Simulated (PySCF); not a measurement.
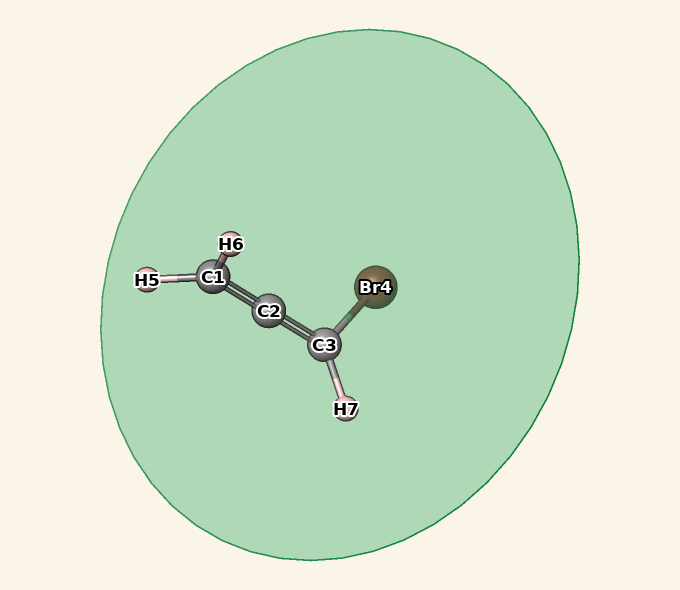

A disc through the centre of mass is drawn in. Depth is shown by fading: the farther an atom, the more it takes the colour of the background. The geometry was computed by an optimisation with PBE0-D3(BJ)/def2-SVP. No frequency run is at hand to confirm it as a minimum.

### Is the plane of the disc a mirror plane of the structure?

No. The point group is Cs, with 1 mirror plane, and this plane isn't one of its mirror planes.

The PBE0-D3(BJ)/def2-SVP geometry optimisation behind this (7 atoms in its input) took 13 s (wall time) on one thread of Intel Xeon at 2.3 GHz, with a peak memory of 0.37 GiB. The host was shared with other jobs, which can slow a run.
